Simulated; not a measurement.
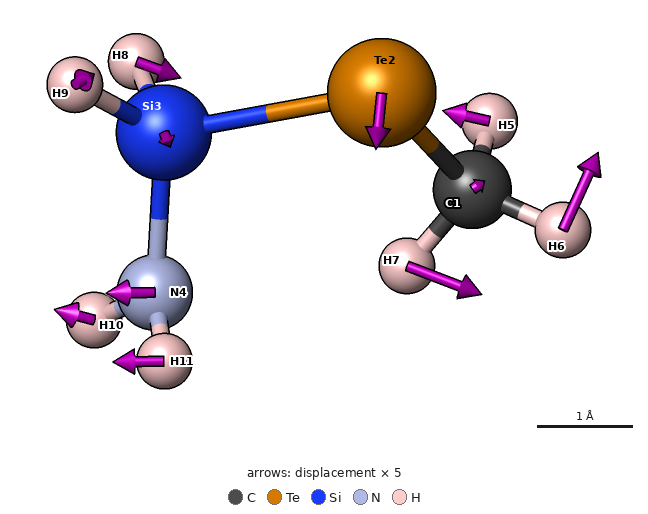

A relaxation of CH₇NSiTe. The starting structure is drawn; purple arrows show the displacements, 5 times their true length. The two geometries are superimposed by the best rigid fit.

A ball-and-stick model, seen at a tilt.

The start comes from PBE-D4/def2-SVP.

Level of theory: RKS PBE0-D4/def2-TZVP. (force threshold 0.005 eV/Å; at most 150 steps)

Q: Which element moves most?

A: Hydrogen: up to 0.19 Å, against 0.12 Å for tellurium.

Q: What did the optimiser do to the structure, and how much energy did it gain?

A: After 11 accepted moves (12 points after the start) the energy has fallen by 1.49 kcal/mol. The largest force component goes from 0.6 to 0.0032 eV/Å. The line search rejected the trial step at point 10 of the run, counted from 0. H6 moves most after the best rigid fit: 0.19 Å. Largest moves by element: H 0.19 Å, Te 0.12 Å, N 0.11 Å, Si 0.04 Å, C 0.03 Å. Near-neighbour distances that change, for instance: C1–Te2 2.190 → 2.150 Å, Te2–Si3 2.513 → 2.481 Å, Si3–N4 1.743 → 1.715 Å, Si3–H8 1.506 → 1.486 Å.

The PBE0-D4/def2-TZVP relaxation behind this (11 atoms in its input) took 46 s of wall time on 4 threads of Arm Neoverse V2. Launch command: `dft run in.yaml --threads 4 --pin off --events-out ev --progress --plain --max-ram 10444MiB`. The host was shared, so the time is rough. The program was a development build.
